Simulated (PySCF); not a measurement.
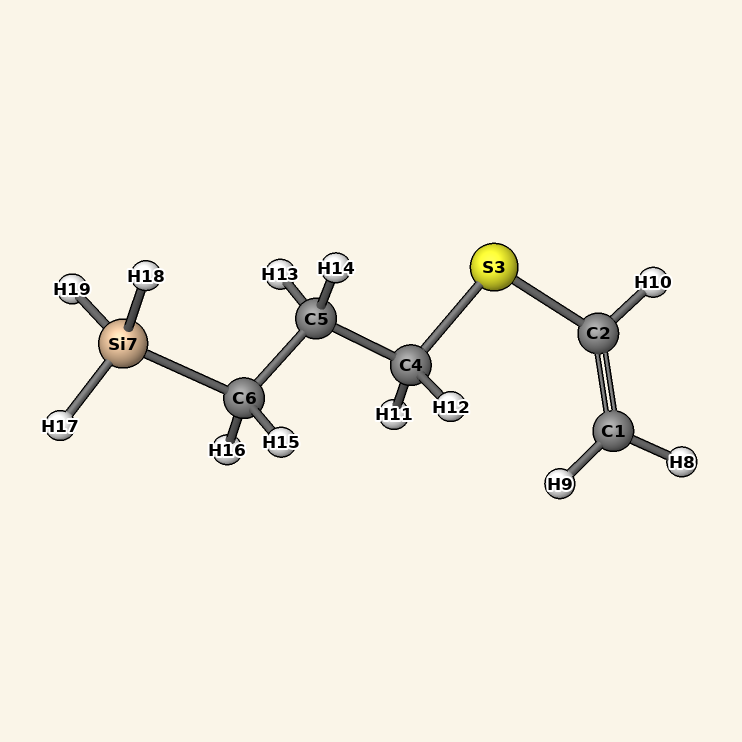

The questions are on isotropic NMR shieldings of the H atoms. The computed structure is the end point of a GFN2-xTB optimisation. No frequency run is at hand to confirm it as a minimum. Method: GIAO PBE0/pcSseg-1 NMR shielding, non-relativistic, gas phase (PySCF 2.14.0).

Give the isotropic NMR shieldings of the H atoms atom by atom.

| atom | σ (ppm) |
| --- | --- |
| H8 | 26.38 |
| H9 | 26.86 |
| H10 | 25.23 |
| H11 | 29.17 |
| H12 | 29.15 |
| H13 | 30.08 |
| H14 | 30.07 |
| H15 | 30.89 |
| H16 | 30.92 |
| H17 | 27.72 |
| H18 | 27.88 |
| H19 | 27.88 |

The geometry is semi-empirical. Around Si such bond lengths and angles can be off by a tenth of an ångström or more and by several degrees, and values that hang on the shape move with them.

Cost: the PBE0/pcSseg-1 NMR shielding run behind this (19 atoms in its input) took 31 s (wall time) on one thread of Arm Neoverse V2, with a peak memory of 0.79 GiB. The host was shared, so the time is rough.
